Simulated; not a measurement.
# BH3Cl: nudged elastic band

System: BH3Cl, multiplicity 2.
Method: UKS B3LYP-D4/6-31G*.

One setting was made poor on purpose. It belongs to a series of runs on one base structure; here: band between the two ends. Figures and captions count atoms from 1; the log counts them from 0 in places.

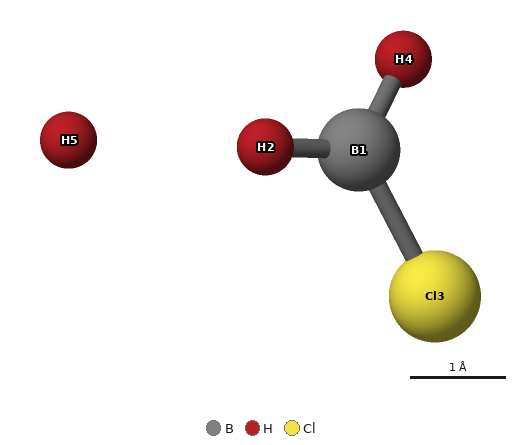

Figure 1. The structure as given in the input (ball-and-stick view, seen at a tilt; atoms are numbered from 1 in the order of the input). Bond lengths as drawn: B–Cl 1.75 Å and B–H 1.19 Å.

### Input file
```yaml
crystal:
  periodic: [false, false, false]
  atoms:
    - { symbol: B, position_ang: [0.003142, 0.0, -0.216631] }
    - { symbol: H, position_ang: [0.007188, 0.0, 0.973396] }
    - { symbol: Cl, position_ang: [1.545169, 0.0, -1.046355] }
    - { symbol: H, position_ang: [-0.98698, 0.0, -0.875447] }
    - { symbol: H, position_ang: [0.011781, 0.0, 3.480037] }
magnetization:
  spin_polarized: true
  initial_magnetization: 1
basis:
  gaussian: { orbitals: "6-31G*" }
hamiltonian:
  xc: b3lyp
  dispersion: d4
neb:
  order_check: false
  images: 5
  f_tol: 0.03
  max_iterations: 60
  max_displacement: 0.02
  optimiser: fire
  final_atoms:
    - { symbol: B, position_ang: [0.04002151, 4.7e-06, -0.58503448] }
    - { symbol: H, position_ang: [-0.01868961, 3.51e-06, 2.35567589] }
    - { symbol: Cl, position_ang: [1.57929796, -2.31e-06, -1.37335648] }
    - { symbol: H, position_ang: [-0.99343954, -3.6e-06, -1.18260187] }
    - { symbol: H, position_ang: [-0.02689031, -2.29e-06, 3.10031693] }
  initial_path:
    images:
      - { positions_ang: [[0.003142, 0.0, -0.216631], [0.007188, 0.0, 0.973396], [1.545169, 0.0, -1.046355], [-0.98698, 0.0, -0.875447], [0.011781, 0.0, 3.480037]] }
      - { positions_ang: [[0.00240998, 0.0, -0.14449936], [0.00412689, 0.0, 1.12885097], [1.56799338, 0.0, -1.00655134], [-1.00076553, 0.0, -0.78274456], [0.00653528, 0.0, 3.1199443]] }
      - { positions_ang: [[0.00167796, 0.0, -0.07236773], [0.00106579, 0.0, 1.28430594], [1.59081776, 0.0, -0.96674769], [-1.01455107, 0.0, -0.69004212], [0.00128956, 0.0, 2.7598516]] }
      - { positions_ang: [[0.00094594, 0.0, -0.00023609], [-0.00199532, 0.0, 1.43976091], [1.61364214, 0.0, -0.92694403], [-1.0283366, 0.0, -0.59733969], [-0.00395615, 0.0, 2.3997589]] }
      - { positions_ang: [[0.01397113, 1.57e-06, -0.19516889], [-0.00756008, 1.17e-06, 1.7450659], [1.60219408, -7.7e-07, -1.07574818], [-1.01670425, -1.2e-06, -0.79242708], [-0.01160087, -7.6e-07, 2.63327825]] }
      - { positions_ang: [[0.02699632, 3.13e-06, -0.39010168], [-0.01312485, 2.34e-06, 2.0503709], [1.59074602, -1.54e-06, -1.22455233], [-1.0050719, -2.4e-06, -0.98751447], [-0.01924559, -1.53e-06, 2.86679759]] }
      - { positions_ang: [[0.04002151, 4.7e-06, -0.58503448], [-0.01868961, 3.51e-06, 2.35567589], [1.57929796, -2.31e-06, -1.37335648], [-0.99343954, -3.6e-06, -1.18260187], [-0.02689031, -2.29e-06, 3.10031693]] }
```

Launched with:
```bash
dft run input.yaml --threads 1 --pin off --max-ram 2048MiB --backend cpu --events-out ev --progress --plain --runs-dir out
```

### The program's output
```
Engine: dft, x86_64-unknown-linux-gnu
Functional definition: B3LYP
  parameter a0 = 0.2
  parameter ax = 0.72
  parameter ac = 0.81
  exchange = (1 - a0 - ax)*slater_x + ax*b88_x + a0*exact_x
  correlation = (1 - ac)*vwn_rpa_c + ac*lyp_c
455 factors; integrals over basis functions are off by at most 5.3e-4 eV
mean field evaluation 1: about -13245.3198 eV, gradient 6.9e0 eV
mean field evaluation 2: about -13245.5755 eV, gradient 4.1e0 eV
mean field evaluation 4: about -13245.6786 eV, gradient 3.9e-1 eV
mean field evaluation 8: about -13245.6851 eV, gradient 3.8e-3 eV
mean field -13245.68512272 eV, -486.7699500120 hartree, gradient 2.6e-5 eV, S^2 0.750070; 0 other end points of the search recorded, 0 dependent functions left out
the calculation of the forces begins
reference -13245.68534617 eV, -486.7699582237 hartree; 13, 12 occupied and 27, 28 virtual orbitals, 455 factors
455 factors; integrals over basis functions are off by at most 9.2e-4 eV
mean field evaluation 16: about -13245.3485 eV, gradient 6.2e0 eV
mean field -13245.68500822 eV, -486.7699458044 hartree, gradient 8.6e-5 eV, S^2 0.751535; 0 other end points of the search recorded, 0 dependent functions left out
[... from here on the field's lines of each further geometry are left out, up to the last ...]
NEB iter   1: max|band force component| = 2.254e0 eV/Å  barrier→ = 0.4691 eV  barrier← = 0.4678 eV  Δτ_max = 0.0200 Å  (190 SCF iters)
NEB iter   2: max|band force component| = 1.655e0 eV/Å  barrier→ = 0.4013 eV  barrier← = 0.4000 eV  Δτ_max = 0.0200 Å  (138 SCF iters)
NEB iter   3: max|band force component| = 1.241e0 eV/Å  barrier→ = 0.3523 eV  barrier← = 0.3510 eV  Δτ_max = 0.0179 Å  (138 SCF iters)
NEB iter   4: max|band force component| = 8.623e-1 eV/Å  barrier→ = 0.3302 eV  barrier← = 0.3289 eV  Δτ_max = 0.0200 Å  (134 SCF iters)
NEB iter   5: max|band force component| = 4.640e-1 eV/Å  barrier→ = 0.3216 eV  barrier← = 0.3203 eV  CI = image 3  Δτ_max = 0.0072 Å  (131 SCF iters)
NEB iter   6: max|band force component| = 3.686e-1 eV/Å  barrier→ = 0.3204 eV  barrier← = 0.3192 eV  CI = image 3  Δτ_max = 0.0132 Å  (120 SCF iters)
NEB iter   7: max|band force component| = 1.983e-1 eV/Å  barrier→ = 0.3197 eV  barrier← = 0.3184 eV  CI = image 3  Δτ_max = 0.0034 Å  (123 SCF iters)
NEB iter   8: max|band force component| = 1.505e-1 eV/Å  barrier→ = 0.3191 eV  barrier← = 0.3178 eV  CI = image 3  Δτ_max = 0.0062 Å  (116 SCF iters)
NEB iter   9: max|band force component| = 1.685e-1 eV/Å  barrier→ = 0.3187 eV  barrier← = 0.3174 eV  CI = image 3  Δτ_max = 0.0025 Å  (118 SCF iters)
NEB iter  10: max|band force component| = 9.109e-2 eV/Å  barrier→ = 0.3183 eV  barrier← = 0.3170 eV  CI = image 3  Δτ_max = 0.0035 Å  (110 SCF iters)
NEB iter  11: max|band force component| = 1.351e-1 eV/Å  barrier→ = 0.3180 eV  barrier← = 0.3168 eV  CI = image 3  Δτ_max = 0.0005 Å  (114 SCF iters)
NEB iter  12: max|band force component| = 1.038e-1 eV/Å  barrier→ = 0.3180 eV  barrier← = 0.3167 eV  CI = image 3  Δτ_max = 0.0009 Å  (104 SCF iters)
NEB iter  13: max|band force component| = 7.149e-2 eV/Å  barrier→ = 0.3178 eV  barrier← = 0.3166 eV  CI = image 3  Δτ_max = 0.0010 Å  (105 SCF iters)
NEB iter  14: max|band force component| = 5.680e-2 eV/Å  barrier→ = 0.3177 eV  barrier← = 0.3164 eV  CI = image 3  Δτ_max = 0.0003 Å  (106 SCF iters)
NEB iter  15: max|band force component| = 5.536e-2 eV/Å  barrier→ = 0.3177 eV  barrier← = 0.3164 eV  CI = image 3  Δτ_max = 0.0005 Å  (97 SCF iters)
NEB iter  16: max|band force component| = 5.253e-2 eV/Å  barrier→ = 0.3176 eV  barrier← = 0.3164 eV  CI = image 3  Δτ_max = 0.0008 Å  (99 SCF iters)
NEB iter  17: max|band force component| = 4.840e-2 eV/Å  barrier→ = 0.3176 eV  barrier← = 0.3163 eV  CI = image 3  Δτ_max = 0.0010 Å  (102 SCF iters)
NEB iter  18: max|band force component| = 4.506e-2 eV/Å  barrier→ = 0.3175 eV  barrier← = 0.3162 eV  CI = image 3  Δτ_max = 0.0012 Å  (103 SCF iters)
NEB iter  19: max|band force component| = 4.257e-2 eV/Å  barrier→ = 0.3174 eV  barrier← = 0.3161 eV  CI = image 3  Δτ_max = 0.0013 Å  (102 SCF iters)
NEB iter  20: max|band force component| = 3.910e-2 eV/Å  barrier→ = 0.3173 eV  barrier← = 0.3160 eV  CI = image 3  Δτ_max = 0.0016 Å  (104 SCF iters)
NEB iter  21: max|band force component| = 3.423e-2 eV/Å  barrier→ = 0.3171 eV  barrier← = 0.3159 eV  CI = image 3  Δτ_max = 0.0019 Å  (105 SCF iters)
NEB iter  22: max|band force component| = 2.952e-2 eV/Å  barrier→ = 0.3170 eV  barrier← = 0.3157 eV  CI = image 3  Δτ_max = 0.0194 Å  (104 SCF iters)
NEB iter  23: max|band force component| = 3.715e-2 eV/Å  barrier→ = 0.3157 eV  barrier← = 0.3144 eV  CI = image 3  Δτ_max = 0.0200 Å  (28 SCF iters)
NEB iter  24: max|band force component| = 4.030e-2 eV/Å  barrier→ = 0.3152 eV  barrier← = 0.3139 eV  CI = image 3  Δτ_max = 0.0200 Å  (125 SCF iters)
NEB iter  25: max|band force component| = 3.622e-2 eV/Å  barrier→ = 0.3151 eV  barrier← = 0.3138 eV  CI = image 3  Δτ_max = 0.0200 Å  (129 SCF iters)
the calculation of the forces begins
reference -13245.65689202 eV, -486.7689125529 hartree; 13, 12 occupied and 27, 28 virtual orbitals, 455 factors
455 factors; integrals over basis functions are off by at most 8.8e-4 eV
mean field evaluation 864: about -13245.1857 eV, gradient 1.8e0 eV
mean field -13245.33875688 eV, -486.7572213023 hartree, gradient 2.9e-5 eV, S^2 0.757400; 2 other end points of the search recorded, 0 dependent functions left out
the calculation of the forces begins
reference -13245.33895327 eV, -486.7572285194 hartree; 13, 12 occupied and 27, 28 virtual orbitals, 455 factors
NEB iter  26: max|band force component| = 2.588e-2 eV/Å  barrier→ = 0.3151 eV  barrier← = 0.3138 eV  CI = image 3  Δτ_max = 0.0000 Å  (269 SCF iters)
```

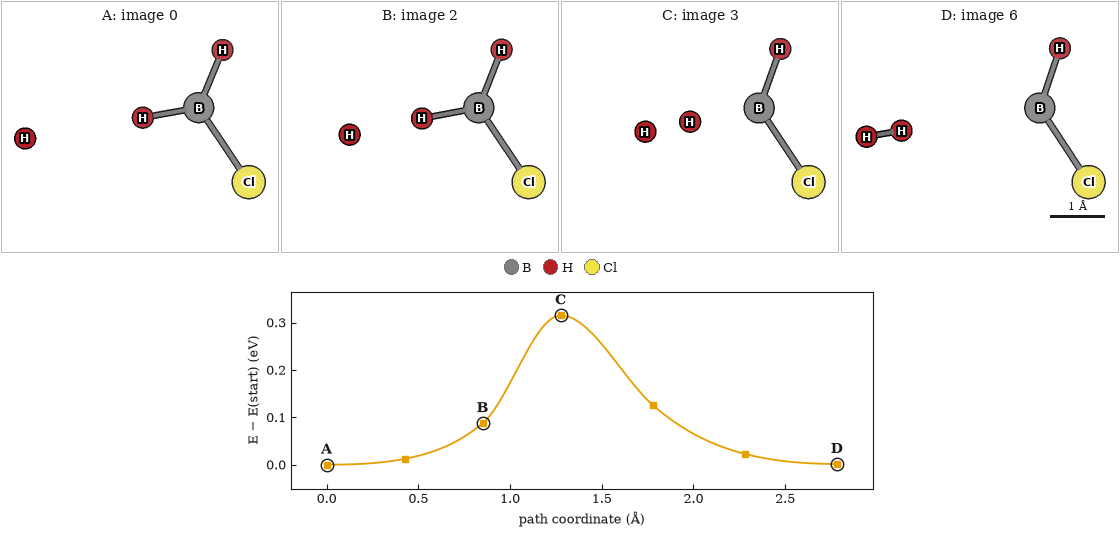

Figure 2. Images of the last band (counted from 0; ball-and-stick, seen at a tilt) above the energy along the path; the line is a cubic interpolation that uses the forces. The highest image is number 3, 0.315 eV above the start and 0.314 eV above the end (the climbing image); the end lies 0.001 eV above the start. The path is 2.78 Å long. The band converged in 26 iterations.

```
Total energy: -13245.44611448 eV, -486.7611666213 hartree
Atom 0 at     0.000413    -0.000000    -0.034872 Å, force     0.003772    -0.000000    -0.001909 eV/Å
Atom 1 at     0.013905    -0.000000     1.440092 Å, force    -0.000217     0.000000     0.000190 eV/Å
Atom 2 at     1.540444     0.000000    -0.834965 Å, force    -0.002488     0.000000     0.001933 eV/Å
Atom 3 at    -1.018169     0.000000    -0.653285 Å, force    -0.001055     0.000000     0.000636 eV/Å
Atom 4 at     0.043707     0.000000     2.398031 Å, force    -0.000011     0.000000    -0.000851 eV/Å
Dipole moment:    -0.092314    -0.000000    -0.138869 e Å
this run last wrote the band of iteration 26 to [file]; this run last wrote the band within `neb.f_tol` of iteration 22 to [file]
```

### The last band as extended XYZ (Å, eV, eV/Å)
```
5
Properties=species:S:1:pos:R:3:forces:R:3 image=0 energy=-13245.76103
B     0.0031    0.0000   -0.2166   -0.0085   0.0000   0.0035
H     0.0072    0.0000    0.9734    0.0018   0.0000  -0.0041
Cl    1.5452    0.0000   -1.0464    0.0058   0.0000  -0.0004
H    -0.9870    0.0000   -0.8754    0.0003   0.0000   0.0000
H     0.0118    0.0000    3.4800    0.0006   0.0000   0.0011
5
Properties=species:S:1:pos:R:3:forces:R:3 image=1 energy=-13245.74871
B    -0.0078    0.0000   -0.1269   -0.0010   0.0000  -0.0070
H    -0.0186    0.0000    1.0649   -0.0057   0.0000  -0.0294
Cl    1.5470    0.0000   -0.9307   -0.0001   0.0000  -0.0130
H    -0.9913    0.0000   -0.7951    0.0033   0.0000  -0.0185
H     0.0510    0.0000    3.1028    0.0035   0.0000   0.0679
5
Properties=species:S:1:pos:R:3:forces:R:3 image=2 energy=-13245.67360
B    -0.0057    0.0000   -0.0388   -0.0087   0.0000  -0.0018
H    -0.0018    0.0000    1.1704   -0.0120   0.0000  -0.2236
Cl    1.5398    0.0000   -0.8529   -0.0014   0.0000  -0.0187
H    -1.0027    0.0000   -0.6873    0.0119   0.0000  -0.0220
H     0.0508    0.0000    2.7236    0.0102   0.0000   0.2661
5
Properties=species:S:1:pos:R:3:forces:R:3 image=3 energy=-13245.44592
B     0.0004    0.0000   -0.0349    0.0038   0.0000  -0.0019
H     0.0139    0.0000    1.4401   -0.0002   0.0000   0.0002
Cl    1.5404    0.0000   -0.8350   -0.0025   0.0000   0.0019
H    -1.0182    0.0000   -0.6533   -0.0011   0.0000   0.0006
H     0.0437    0.0000    2.3980    0.0000   0.0000  -0.0009
5
Properties=species:S:1:pos:R:3:forces:R:3 image=4 energy=-13245.63546
B     0.0040    0.0000   -0.2389    0.0068   0.0000  -0.1537
H     0.0064    0.0000    1.8004    0.0020   0.0000   0.2543
Cl    1.5648    0.0000   -0.9797   -0.0039   0.0000  -0.0787
H    -1.0276    0.0000   -0.8326   -0.0056   0.0000  -0.1277
H     0.0328    0.0000    2.5658    0.0008   0.0000   0.1057
5
Properties=species:S:1:pos:R:3:forces:R:3 image=5 energy=-13245.73834
B     0.0084    0.0000   -0.4154   -0.0035   0.0000  -0.0377
H    -0.0054    0.0000    2.0831    0.0001   0.0000   0.0580
Cl    1.5720    0.0000   -1.1520    0.0010   0.0000  -0.0292
H    -1.0123    0.0000   -1.0320    0.0023   0.0000  -0.0433
H     0.0176    0.0000    2.8313    0.0001   0.0000   0.0522
5
Properties=species:S:1:pos:R:3:forces:R:3 image=6 energy=-13245.75975
B     0.0400    0.0000   -0.5850   -0.0085   0.0000  -0.0111
H    -0.0187    0.0000    2.3557    0.0002   0.0000  -0.0078
Cl    1.5793    0.0000   -1.3734    0.0062   0.0000  -0.0004
H    -0.9934    0.0000   -1.1826    0.0027   0.0000   0.0069
H    -0.0269    0.0000    3.1003   -0.0006   0.0000   0.0123
```

### Summary

```tsv
quantity	value
outcome	converged
barrier, forward	0.315 eV
barrier, backward	0.314 eV
hardware	1 thread of Intel Xeon (Granite Rapids), 32 GiB of memory available, shared host
wall time	78 s
peak memory	0.12 GiB
```

### Notes

A deliberately poor setting: step length. The order of the saddle point was not checked.
